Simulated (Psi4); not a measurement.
## CH₅FSSi: single-point calculation

- system: CH₅FSSi, SMILES F[SiH2]CS
- method: B3LYP/def2-TZVP, RKS (Psi4 1.11)

The geometry comes from this level: PBE0-D4/def2-TZVP.

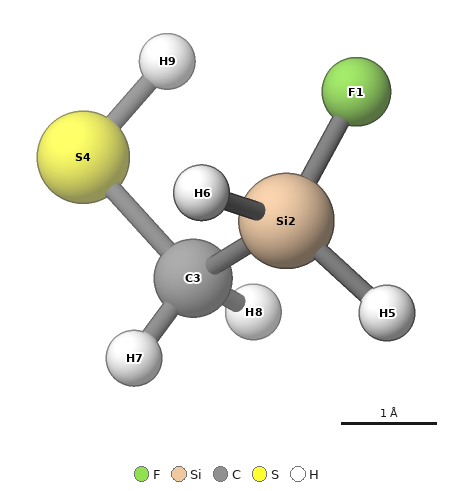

Figure 1. The structure as given in the input (ball-and-stick view, seen at a tilt; atoms are numbered from 1 in the order of the input). Bond lengths as drawn: C–H 1.09 Å, C–S 1.81 Å, C–Si 1.86 Å, F–Si 1.60 Å, H–S 1.34 Å and H–Si 1.48 to 1.49 Å.

**The input (ch5fssi.inp)**
```
memory 1.6 GB

molecule mol {
  0 1
  F     -1.203900     1.022400    -1.148300
  Si     0.301800     0.797000    -0.644100
  C      0.354600    -0.800100     0.313200
  S     -0.845400    -0.782700     1.674000
  H      1.162300     0.735300    -1.853000
  H      0.674300     1.938000     0.222400
  H      1.336700    -0.892800     0.786300
  H      0.215400    -1.677900    -0.321900
  H     -1.907300    -0.385700     0.954300
  symmetry c1
}

set globals {
  basis def2-TZVP
  reference rks
  scf_type df
  soscf true
}

energy_value, wavefunction = energy('b3lyp', return_wfn=True)
print_variables()
```

Hardware: 1 thread of Intel Xeon (Granite Rapids), 16 GiB of memory available, shared host.

Launched with:
```bash
psi4 ch5fssi.inp ch5fssi.out -n 1
```

**What the program printed**
```
Psi4 1.11 release

   => Loading Basis Set <=

    Name: DEF2-TZVP
    Role: ORBITAL
    Keyword: BASIS

         ---------------------------------------------------------
                                   SCF
                              RKS Reference
                        1 Threads,   1525 MiB Core
         ---------------------------------------------------------

  ==> Geometry <==

    Molecular point group: c1
    Full point group: C1

    Geometry (in Angstrom), charge = 0, multiplicity = 1:

       Center              X                  Y                   Z               Mass
    ------------   -----------------  -----------------  -----------------  -----------------
         F           -0.831871345736     0.951447099126    -1.327807322548    18.998403162730
         SI           0.673828654264     0.726047099126    -0.823607322548    27.976926534650
         C            0.726628654264    -0.871052900874     0.133692677452    12.000000000000
         S           -0.473371345736    -0.853652900874     1.494492677452    31.972071174400
         H            1.534328654264     0.664347099126    -2.032507322548     1.007825032230
         H            1.046328654264     1.867047099126     0.042892677452     1.007825032230
         H            1.708728654264    -0.963752900874     0.606792677452     1.007825032230
         H            0.587428654264    -1.748852900874    -0.501407322548     1.007825032230
         H           -1.535271345736    -0.456652900874     0.774792677452     1.007825032230

  Running in c1 symmetry.

  Rotational constants: A =      0.29011  B =      0.08305  C =      0.07025 [cm^-1]
  Rotational constants: A =   8697.31332  B =   2489.74508  C =   2106.19050 [MHz]
  Nuclear repulsion =  221.279946315501661

  Charge       = 0
  Multiplicity = 1
  Electrons    = 50
  Nalpha       = 25
  Nbeta        = 25

  ==> Algorithm <==

  SCF Algorithm Type is DF.
  DIIS enabled.
  MOM disabled.
  Fractional occupation disabled.
  Guess Type is SAD.
  Energy threshold   = 1.00e-06
  Density threshold  = 1.00e-06
  Integral threshold = 1.00e-12

  ==> Primary Basis <==

  Basis Set: DEF2-TZVP
    Blend: DEF2-TZVP
    Number of shells: 68
    Number of basis functions: 166
    Number of Cartesian functions: 186
    Spherical Harmonics?: true
    Max angular momentum: 3

  ==> DFT Potential <==

   => LibXC <=

    Version 7.1.2

   => Composite Functional: B3LYP <=

    B3LYP Hyb-GGA Exchange-Correlation Functional

    Deriv               =              1
    GGA                 =           TRUE
    Meta                =          FALSE

    Exchange Hybrid     =           TRUE
    MP2 Hybrid          =          FALSE

   => Exchange Functionals <=

    0.0800   Slater exchange
    0.7200         Becke 88

   => Exact (HF) Exchange <=

    0.2000               HF

   => Correlation Functionals <=

    0.1900   Vosko, Wilk & Nusair (VWN5_RPA)
    0.8100   Lee, Yang & Parr

   => LibXC Density Thresholds  <==

    XC_HYB_GGA_XC_B3LYP:  1.00E-15

   => Molecular Quadrature <=

    Radial Scheme          =       TREUTLER
    Pruning Scheme         =           NONE
    Nuclear Scheme         =       TREUTLER

    Blocking Scheme        =         OCTREE
    BS radius alpha        =              1
    Pruning alpha          =              1
    Radial Points          =             75
    Spherical Points       =            302
    Total Points           =         193918
    Total Blocks           =           1475
    Max Points             =            256
    Max Functions          =            160
    Weights Tolerance      =       1.00E-15

   => Loading Basis Set <=

    Name: (DEF2-TZVP AUX)
    Role: JKFIT
    Keyword: DF_BASIS_SCF

  ==> Integral Setup <==

  DFHelper Memory: AOs need 0.107 GiB; user supplied 0.424 GiB.
  SCF_SUBTYPE=INCORE selected. In-core MEM_DF algorithm will be used.
  Using in-core AOs.

  ==> MemDFJK: Density-Fitted J/K Matrices <==

    J tasked:                   Yes
    K tasked:                   Yes
    wK tasked:                   No
    Memory [MiB]:               434
    Algorithm:                 Core
    Schwarz Cutoff:           1E-12
    Mask sparsity (%):       2.8959
    Fitting Condition:        1E-10

   => Auxiliary Basis Set <=

  Basis Set: (DEF2-TZVP AUX)
    Blend: DEF2-UNIVERSAL-JKFIT
    Number of shells: 156
    Number of basis functions: 498
    Number of Cartesian functions: 592
    Spherical Harmonics?: true
    Max angular momentum: 4

  Cached 100.0% of DFT collocation blocks in 0.693 [GiB].

  Minimum eigenvalue in the overlap matrix is 1.1790335628E-03.
  Reciprocal condition number of the overlap matrix is 1.7016576052E-04.
    Using symmetric orthogonalization.

  ==> Pre-Iterations <==

  SCF Guess: Superposition of Atomic Densities via on-the-fly atomic UHF (no occupation information).

   -------------------------
    Irrep   Nso     Nmo
   -------------------------
     A        166     166
   -------------------------
    Total     166     166
   -------------------------

  ==> Iterations <==

                           Total Energy        Delta E     RMS |[F,P]|

   @DF-RKS iter SAD:  -828.36732001875919   -8.28367e+02   0.00000e+00
   @DF-RKS iter   1:  -828.54034155867328   -1.73022e-01   5.15565e-03 DIIS/ADIIS
   @DF-RKS iter   2:  -828.30110256177261    2.39239e-01   6.23417e-03 DIIS/ADIIS
   @DF-RKS iter   3:  -828.82037195042426   -5.19269e-01   9.23897e-04 SOKS, nmicro=5
   @DF-RKS iter   4:  -828.82968916147809   -9.31721e-03   1.46546e-05 SOKS, nmicro=5
   @DF-RKS iter   5:  -828.82969495082546   -5.78935e-06   2.23089e-07 SOKS, nmicro=5
   @DF-RKS iter   6:  -828.82969495169800   -8.72546e-10   4.37113e-09 SOKS, nmicro=conv
  Energy and wave function converged.

  ==> Post-Iterations <==

   Electrons on quadrature grid:
      Ntotal   =   49.9999951660 ; deviation = -4.834e-06

    Orbital Energies [Eh]
    ---------------------

    Doubly Occupied:

       1A    -88.862744     2A    -66.147813     3A    -24.677445
       4A    -10.204770     5A     -7.939767     6A     -5.903123
       7A     -5.899732     8A     -5.893639     9A     -5.306876
      10A     -3.666929    11A     -3.663884    12A     -3.663666
      13A     -1.192908    14A     -0.794104    15A     -0.658139
      16A     -0.557073    17A     -0.473551    18A     -0.460814
      19A     -0.456997    20A     -0.444382    21A     -0.407822
      22A     -0.382434    23A     -0.347096    24A     -0.327128
      25A     -0.247165

    Virtual:

      26A     -0.007358    27A      0.002093    28A      0.043474
      29A      0.044412    30A      0.060465    31A      0.074334
      32A      0.082984    33A      0.094246    34A      0.155402
      35A      0.166357    36A      0.182660    37A      0.196147
      38A      0.220387    39A      0.233227    40A      0.239856
      41A      0.253633    42A      0.258189    43A      0.276638
      44A      0.303163    45A      0.319409    46A      0.336712
      47A      0.362177    48A      0.386026    49A      0.401321
      50A      0.406219    51A      0.413029    52A      0.454189
      53A      0.482937    54A      0.526763    55A      0.530106
      56A      0.559505    57A      0.594467    58A      0.603536
      59A      0.644709    60A      0.662216    61A      0.681656
      62A      0.702620    63A      0.808530    64A      0.827104
      65A      0.848156    66A      0.877601    67A      0.901094
      68A      0.943625    69A      0.964575    70A      0.992755
      71A      1.000169    72A      1.010535    73A      1.041060
      74A      1.066216    75A      1.116202    76A      1.152099
      77A      1.170213    78A      1.232531    79A      1.255496
      80A      1.304456    81A      1.324696    82A      1.347558
      83A      1.402287    84A      1.422031    85A      1.453649
      86A      1.475140    87A      1.485951    88A      1.509257
      89A      1.527915    90A      1.570324    91A      1.576865
      92A      1.609827    93A      1.621999    94A      1.674804
      95A      1.692997    96A      1.738837    97A      1.786633
      98A      1.794016    99A      1.813561   100A      1.838446
     101A      1.851418   102A      1.869229   103A      1.925764
     104A      1.946438   105A      1.999385   106A      2.009270
     107A      2.071629   108A      2.114322   109A      2.129300
     110A      2.182754   111A      2.185933   112A      2.242579
     113A      2.289987   114A      2.346309   115A      2.362558
     116A      2.413533   117A      2.422277   118A      2.459655
     119A      2.511067   120A      2.530550   121A      2.563034
     122A      2.647404   123A      2.698528   124A      2.702337
     125A      2.742735   126A      2.840427   127A      2.874039
     128A      2.926494   129A      3.183419   130A      3.208583
     131A      3.223642   132A      3.273943   133A      3.310149
     134A      3.352953   135A      3.374093   136A      3.391275
     137A      3.559365   138A      3.576631   139A      3.598770
     140A      3.621259   141A      3.712529   142A      4.034991
     143A      4.188532   144A      4.287401   145A      6.121794
     146A      6.237565   147A      6.384278   148A      6.858553
     149A      6.859708   150A      6.874689   151A      6.881224
     152A      6.909383   153A      6.937999   154A      7.144825
     155A      8.306005   156A      8.316006   157A      8.553188
     158A      8.578810   159A      8.737351   160A      8.846320
     161A      8.920359   162A      9.232240   163A     11.378859
     164A     19.121206   165A     22.075414   166A     56.872380

    Final Occupation by Irrep:
              A
    DOCC [    25 ]
    NA   [    25 ]
    NB   [    25 ]

  @DF-RKS Final Energy:  -828.82969495169800

   => Energetics <=

    Nuclear Repulsion Energy =            221.2799463155016610
    One-Electron Energy =               -1585.9538664418059852
    Two-Electron Energy =                 587.8600278726660235
    DFT Exchange-Correlation Energy =     -52.0158026980595380
    Empirical Dispersion Energy =           0.0000000000000000
    VV10 Nonlocal Energy =                  0.0000000000000000
    Total Energy =                       -828.8296949516980021

Computation Completed

Properties will be evaluated at   0.000000,   0.000000,   0.000000 [a0]

Properties computed using the SCF density matrix

 Multipole Moments:

 ------------------------------------------------------------------------------------
     Multipole            Electronic (a.u.)      Nuclear  (a.u.)        Total (a.u.)
 ------------------------------------------------------------------------------------

 L = 1.  Multiply by 2.5417464519 to convert [e a0] to [Debye]
 Dipole X            :         -3.3604902            3.9195428            0.5590525
 Dipole Y            :          1.3047707           -1.5022284           -0.1974577
 Dipole Z            :         -0.4499759            0.2340121           -0.2159638
 Magnitude           :                                                    0.6310069

 ------------------------------------------------------------------------------------

	total time  =         20 seconds =       0.33 minutes

  Variable Map:
  ----------------------------------------------------------------------------
  "CURRENT ENERGY"              =>    -828.829694951698
  "CURRENT REFERENCE ENERGY"    =>    -828.829694951698
  "DD SOLVATION ENERGY"         =>       0.000000000000
  "DFT FUNCTIONAL TOTAL ENERGY" =>    -828.829694951698
  "DFT TOTAL ENERGY"            =>    -828.829694951698
  "DFT VV10 ENERGY"             =>       0.000000000000
  "DFT XC ENERGY"               =>     -52.015802698060
  "GRID ELECTRONS ALPHA"        =>      24.999997583019
  "GRID ELECTRONS BETA"         =>      24.999997583019
  "GRID ELECTRONS TOTAL"        =>      49.999995166038
  "NUCLEAR REPULSION ENERGY"    =>     221.279946315502
  "ONE-ELECTRON ENERGY"         =>   -1585.953866441806
  "PCM POLARIZATION ENERGY"     =>       0.000000000000
  "PE ENERGY"                   =>       0.000000000000
  "SCF ITERATION ENERGY"        =>    -828.829694951698
  "SCF ITERATIONS"              =>       6.000000000000
  "SCF TOTAL ENERGY"            =>    -828.829694951698
  "TWO-ELECTRON ENERGY"         =>     587.860027872666
  "XC GRID RADIAL POINTS"       =>      75.000000000000
  "XC GRID SPHERICAL POINTS"    =>     302.000000000000
  "XC GRID TOTAL POINTS"        =>  193918.000000000000

  Array Variable Map:
  ----------------------------------------------------------------------------
  "CURRENT DIPOLE"              =>       0.559052541088 ... -0.215963837216 1 by 3
  "SCF DIPOLE"                  =>       0.559052541088 ... -0.215963837216 1 by 3
  "SCF TOTAL ENERGIES"          =>    -828.367320018759 ... -828.829694951698 1 by 7

    Psi4 run time: 0:00:20.07
```

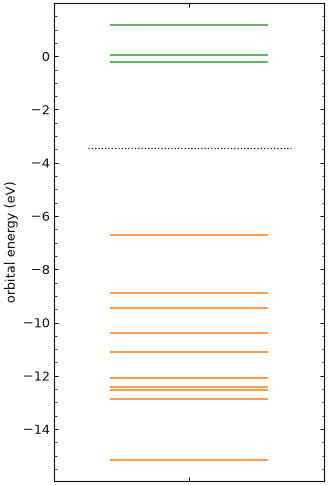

Figure 2. Orbital energies near the frontier; the dotted line parts filled from empty levels, and levels within 0.02 eV of each other stand side by side. Highest filled −6.73 eV, lowest empty −0.20 eV, 6.53 eV apart.

**Key numbers**

```csv
quantity,value
outcome,converged
total energy,−828.829695 hartree
basis functions,166
HOMO,−6.73 eV
LUMO,−0.20 eV
dipole moment,1.60 D
wall time,21 s
peak memory,1 GiB
```
